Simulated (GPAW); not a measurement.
# CH2F2: excited-state calculation

CH2F2, SMILES FCF, computed with RT-TDDFT (LDA (PW92))/dzp, RKS, scalar-relativistic datasets (GPAW 26.7.0).

The geometry comes from this level: PBE0-D4/def2-TZVP. Figures and captions count atoms from 1; the log counts them from 0 in places.

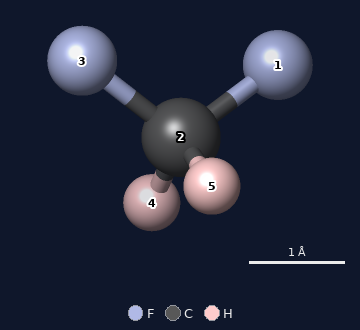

The structure (ball-and-stick view, seen at a tilt; atoms are numbered from 1 in the order of the input).

### Input file (mol_rt.py)
```python
import numpy as np
from ase import Atoms
from ase.units import Bohr
from gpaw import GPAW
from gpaw.lcaotddft import LCAOTDDFT
from gpaw.lcaotddft.dipolemomentwriter import DipoleMomentWriter
from gpaw.tddft.spectrum import photoabsorption_spectrum

# Atomic positions
positions_bohr = np.array(
              [[ -2.028243,   0.361316,   1.319596],
               [  0.019086,  -0.031936,  -0.155524],
               [  2.060746,  -0.338639,   1.347753],
               [ -0.269664,  -1.762926,  -1.246274],
               [  0.312372,   1.633101,  -1.343784]])
atoms = Atoms(['F', 'C', 'F', 'H', 'H'], positions=positions_bohr * Bohr)
atoms.center(vacuum=5.0)

# GPAW settings
gpaw_calc = GPAW(mode='lcao',
                 h=0.3,
                 basis='dzp',
                 legacy_gpaw=True,
                 symmetry='off',
                 maxiter=200,
                 convergence={'density': 1e-08},
                 xc='LDA',
                 txt='-')
atoms.calc = gpaw_calc
atoms.get_potential_energy()
gpaw_calc.write('gs.gpw', mode='all')

# Time propagation after a weak kick
td = LCAOTDDFT('gs.gpw', txt='td.txt')
DipoleMomentWriter(td, 'dm.dat')
td.absorption_kick([0.0, 0.0, 1e-05])
td.propagate(20, 500)
photoabsorption_spectrum('dm.dat', 'spec.dat', width=0.25, e_max=15, delta_e=0.1)
spec = np.loadtxt('spec.dat')
w, strength = spec[:, 0], spec[:, 3]
for i in range(1, len(w) - 1):
    if strength[i] > max(strength[i - 1], strength[i + 1], 0.02 * strength.max()):
        print(f'peak at {w[i]:6.2f} eV, S = {strength[i]:.4f} / eV')
```

Run on 1 thread of Intel Xeon @ 2.50GHz (Skylake/Cascade Lake), 189 GiB of memory available, shared host.

Run as:
```bash
python3 mol_rt.py
```

### Output
```
___ ___ ___ _ _ _
 |   |   |_  | | | |
 | | | | | . | | | |
 |__ |  _|___|_____|  26.7.0
 |___|_|

units:  Angstrom and eV
cores:  1
OpenMP: False

Versions:
  Python: 3.12.14
  ASE:    3.29.0
  Numpy:  2.5.5
  Scipy:  1.18.1
  Libxc:  7.0.0

Input parameters:
  basis: dzp
  convergence: {density: 1e-08}
  h: 0.3
  maxiter: 200
  mode: lcao
  symmetry: off

System changes: positions, numbers, cell, pbc, initial_charges, initial_magmoms

Initialize ...

species:
  F:
    name:    Fluorine
    Z:       9.0
    valence: 7
    core:    2
    charge:  0.0  # [|e|]
    file:    F.LDA.gz
    compensation charges:
      type: gauss
      rc: 0.20  # [Å]
      lmax: 2
    cutoffs:
      filter: 1.14  # [Å]
      core: 0.74  # [Å]
    projectors
    | kind |    occ | energy [eV] | rcut [Å] |
    |------|--------|-------------|----------|
    |   2s |  2.000 |     -29.647 |    0.635 |
    |   2p |  5.000 |     -11.293 |    0.635 |
    |    s |        |      -2.435 |    0.635 |
    |    p |        |      15.918 |    0.635 |
    |    d |        |       0.000 |    0.635 |

    LCAO basis set for F:
      Name: dzp
      File: F.dzp.basis.gz
      Number of radial functions: 5
      Number of spherical harmonics: 13
        l=0, rc=3.8594 Bohr: 2s-sz confined orbital
        l=1, rc=4.8750 Bohr: 2p-sz confined orbital
        l=0, rc=2.0156 Bohr: 2s-dz split-valence wave
        l=1, rc=2.6094 Bohr: 2p-dz split-valence wave
        l=2, rc=4.8750 Bohr: d-type Gaussian polarization
      Number of RI-basis functions 0

  C:
    name:    Carbon
    Z:       6.0
    valence: 4
    core:    2
    charge:  0.0  # [|e|]
    file:    C.LDA.gz
    compensation charges:
      type: gauss
      rc: 0.20  # [Å]
      lmax: 2
    cutoffs:
      filter: 1.14  # [Å]
      core: 1.14  # [Å]
    projectors
    | kind |    occ | energy [eV] | rcut [Å] |
    |------|--------|-------------|----------|
    |   2s |  2.000 |     -13.639 |    0.635 |
    |   2p |  2.000 |      -5.414 |    0.635 |
    |    s |        |      13.573 |    0.635 |
    |    p |        |      21.797 |    0.635 |
    |    d |        |       0.000 |    0.635 |

    LCAO basis set for C:
      Name: dzp
      File: C.dzp.basis.gz
      Number of radial functions: 5
      Number of spherical harmonics: 13
        l=0, rc=5.5469 Bohr: 2s-sz confined orbital
        l=1, rc=6.6719 Bohr: 2p-sz confined orbital
        l=0, rc=3.0312 Bohr: 2s-dz split-valence wave
        l=1, rc=3.7500 Bohr: 2p-dz split-valence wave
        l=2, rc=6.6719 Bohr: d-type Gaussian polarization
      Number of RI-basis functions 0

  H:
    name:    Hydrogen
    Z:       1.0
    valence: 1
    core:    0
    charge:  0.0  # [|e|]
    file:    H.LDA.gz
    compensation charges:
      type: gauss
      rc: 0.15  # [Å]
      lmax: 2
    cutoffs:
      filter: 0.85  # [Å]
      core: 0.53  # [Å]
    projectors
    | kind |    occ | energy [eV] | rcut [Å] |
    |------|--------|-------------|----------|
    |   1s |  1.000 |      -6.353 |    0.476 |
    |    s |        |      20.858 |    0.476 |
    |    p |        |       0.000 |    0.476 |

    LCAO basis set for H:
      Name: dzp
      File: H.dzp.basis.gz
      Number of radial functions: 3
      Number of spherical harmonics: 5
        l=0, rc=6.4219 Bohr: 1s-sz confined orbital
        l=0, rc=3.6094 Bohr: 1s-dz split-valence wave
        l=1, rc=6.4219 Bohr: p-type Gaussian polarization
      Number of RI-basis functions 0

Reference energy: -6440.978039  # eV

Spin-paired calculation

Convergence criteria:
 Maximum [total energy] change in last 3 cyles: 0.0005 eV / valence electron
 Maximum integral of absolute [dens]ity change: 1e-08 electrons / valence electron
 Maximum integral of absolute [eigenst]ate change: 4e-08 eV^2 / valence electron
 Maximum number of scf [iter]ations: 200
 (Square brackets indicate name in SCF output, whereas a 'c' in
 the SCF output indicates the quantity has converged.)

Symmetries present (total): 1

  ( 1  0  0)
  ( 0  1  0)
  ( 0  0  1)

1 k-point (Gamma)
1 k-point in the irreducible part of the Brillouin zone
       k-points in crystal coordinates                weights
   0:     0.00000000    0.00000000    0.00000000          1/1

Wave functions: LCAO
  Diagonalizer: Serial LAPACK
  Atomic Correction: dense with blas
  Data-type: float

Occupation numbers: # Zero width

Eigensolver
   LCAO using direct dense diagonalizer

Densities:
  Coarse grid: 40*40*40 grid
  Fine grid: 80*80*80 grid
  Total Charge: 0.000000

Density mixing:
  Method: separate
  Backend: msr1
  Linear mixing parameter: 0.05
  old densities: 10
  Width of damping distribution: 1.1
  Damping of long wavelength oscillations: 1  # (no daming)

Hamiltonian:
  XC and Coulomb potentials evaluated on a 80*80*80 grid
  Using the LDA Exchange-Correlation functional
  Interpolation: tri-quintic (5. degree polynomial)
  Poisson solver: FastPoissonSolver using
    Stencil: 6*3+1=19 point O(h^6) finite-difference Laplacian
    FFT axes: []
    FST axes: [np.int64(0), np.int64(1), np.int64(2)]

Memory estimate:
  Process memory now: 162.93 MiB
  Calculator: 31.33 MiB
    Density: 21.95 MiB
      Arrays: 12.19 MiB
      Localized functions: 0.71 MiB
      Mixer: 9.05 MiB
    Hamiltonian: 8.03 MiB
      Arrays: 7.98 MiB
      XC: 0.00 MiB
      Poisson: 0.00 MiB
      vbar: 0.06 MiB
    Wavefunctions: 1.35 MiB
      C [qnM]: 0.01 MiB
      S, T [2 x qmm]: 0.04 MiB
      P [aqMi]: 0.00 MiB
      BasisFunctions: 1.30 MiB
      Eigensolver: 0.00 MiB

Total number of cores used: 1

Number of atoms: 5
Number of atomic orbitals: 49
Number of bands in calculation: 14
Number of valence electrons: 20
Bands to converge: occupied

... initialized

Initializing position-dependent things.

Density initialized from atomic densities
        .-----------------------------.
       /|                             |
      / |                             |
     /  |                             |
    /   |                             |
   /    |                             |
  /     |                             |
 *      |                             |
 |      |                             |
 |      |                             |
 |      |        F    F               |
 |      |           C                 |
 |      |          H                  |
 |      |                             |
 |      .-----------------------------.
 |     /                             /
 |    /                             /
 |   /                             /
 |  /                             /
 | /                             /
 |/                             /
 *-----------------------------*

Atomic positions and initial magnetic moments

Positions:
   0 F      5.000000    6.124100    6.409400    ( 0.0000,  0.0000,  0.0000)
   1 C      6.083400    5.916000    5.628800    ( 0.0000,  0.0000,  0.0000)
   2 F      7.163800    5.753700    6.424300    ( 0.0000,  0.0000,  0.0000)
   3 H      5.930600    5.000000    5.051600    ( 0.0000,  0.0000,  0.0000)
   4 H      6.238600    6.797100    5.000000    ( 0.0000,  0.0000,  0.0000)

Unit cell:
           periodic     x           y           z      points  spacing
  1. axis:    no    12.163800    0.000000    0.000000    40     0.3041
  2. axis:    no     0.000000   11.797100    0.000000    40     0.2949
  3. axis:    no     0.000000    0.000000   11.424300    40     0.2856

  Lengths:  12.163800  11.797100  11.424300
  Angles:   90.000000  90.000000  90.000000

Effective grid spacing dv^(1/3) = 0.2948

iter:   1 00:00:02   -19.895491        c
iter:   2 00:00:03   -19.816551        c -1.04
iter:   3 00:00:03   -19.269864        c -1.07
iter:   4 00:00:03   -19.268254        c -1.96
iter:   5 00:00:04   -19.267005c       c -2.49
iter:   6 00:00:04   -19.267004c       c -3.26
iter:   7 00:00:05   -19.266992c       c -3.48
iter:   8 00:00:05   -19.266991c       c -4.43
iter:   9 00:00:05   -19.266991c       c -4.93
iter:  10 00:00:06   -19.266992c       c -5.66
iter:  11 00:00:06   -19.266992c       c -6.20
iter:  12 00:00:06   -19.266992c       c -6.90
iter:  13 00:00:07   -19.266992c       c -7.21
iter:  14 00:00:07   -19.266992c       c -8.24c

Converged after 14 iterations.

Dipole moment: (0.001791, -0.011484, -0.324339) |e|*Ang

Energy contributions relative to reference atoms: (reference = -6440.978039)

Kinetic:        +27.626911
Potential:      -29.677639
External:        +0.000000
XC:             -25.447592
Entropy (-ST):   +0.000000
Local:           +8.231328
SIC:             +0.000000
--------------------------
Free energy:    -19.266992
Extrapolated:   -19.266992

 Band  Eigenvalues  Occupancy
    0    -31.22988    2.00000
    1    -29.63446    2.00000
    2    -17.23958    2.00000
    3    -13.31967    2.00000
    4    -13.26261    2.00000
    5    -13.24043    2.00000
    6     -9.67023    2.00000
    7     -9.57328    2.00000
    8     -9.15476    2.00000
    9     -7.74270    2.00000
   10      2.02611    0.00000
   11      2.29005    0.00000
   12      3.18564    0.00000
   13      3.34998    0.00000

Fermi level: -2.85829

Gap: 9.769 eV
Transition (v -> c):
  (s=0, k=0, n=9, [0.00, 0.00, 0.00]) -> (s=0, k=0, n=10, [0.00, 0.00, 0.00])
No difference between direct/indirect transitions
Writing to gs.gpw (mode='all')

Calculating photoabsorption spectrum from file "dm.dat"
Sinc contamination 0.0007369116488586677
Sinc contamination 0.00073691
Calculated photoabsorption spectrum saved to file "spec.dat"
peak at  11.30 eV, S = 0.2742 / eV
peak at  11.80 eV, S = 0.3359 / eV
peak at  13.20 eV, S = 0.2280 / eV
```

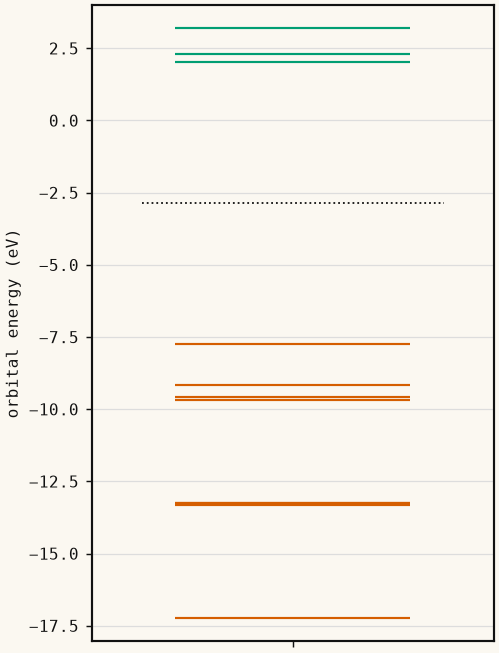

Orbital energies near the frontier; the dotted line parts filled from empty levels, and levels within 0.02 eV of each other stand side by side. Highest filled −7.74 eV, lowest empty 2.03 eV, 9.77 eV apart.

### Summary

- outcome: converged
- energy relative to the program's reference atoms: −19.2670 eV
- basis functions: 49
- HOMO: −7.74 eV
- LUMO: 2.03 eV
- dipole moment: 1.56 D
- wall time: 5.5 min
- peak memory: 0.23 GiB

On so coarse a grid the energy depends on the position of the molecule, which gives spurious forces.
